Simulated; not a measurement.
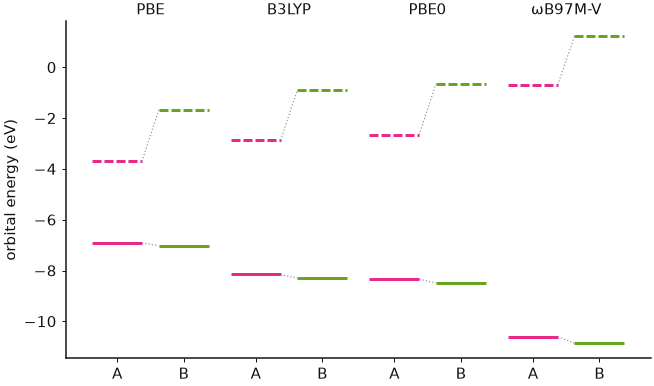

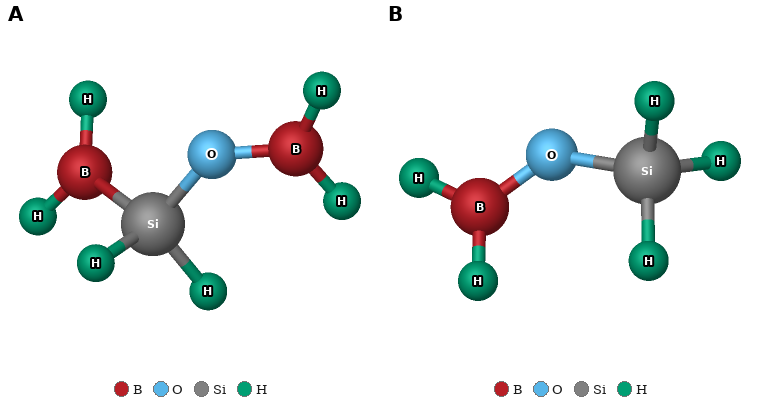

One change: A, B₂SiH₆O (SMILES BO[SiH2]B), becomes B, BSiH₅O (SMILES BO[SiH3]). BH₂ on Si is replaced by H. HOMO (solid) and LUMO (dashed) computed in def2-TZVPP at PBE0-D4/def2-TZVP geometries, both minima by their frequencies, gas phase. Empty levels above zero depend strongly on the basis.

**What does the change do to HOMO and LUMO?**

PBE: the HOMO falls by 0.12 eV, the LUMO rises by 2.02 eV, and the separation goes from 3.20 to 5.35 eV. B3LYP: the HOMO falls by 0.15 eV, the LUMO rises by 1.96 eV, and the separation goes from 5.29 to 7.39 eV. PBE0: the HOMO falls by 0.15 eV, the LUMO rises by 2.01 eV, and the separation goes from 5.68 to 7.84 eV. ωB97M-V: the HOMO falls by 0.25 eV, the LUMO rises by 1.90 eV, and the separation goes from 9.92 to 12.08 eV.

**Do the functionals agree on the effect?**

They agree on the direction for both levels; the HOMO shift lies between −0.25 and −0.12 eV and the LUMO shift between 1.90 and 2.02 eV, while the separations themselves differ by up to 6.7 eV between functionals.

Note: one conformer of each flexible molecule.
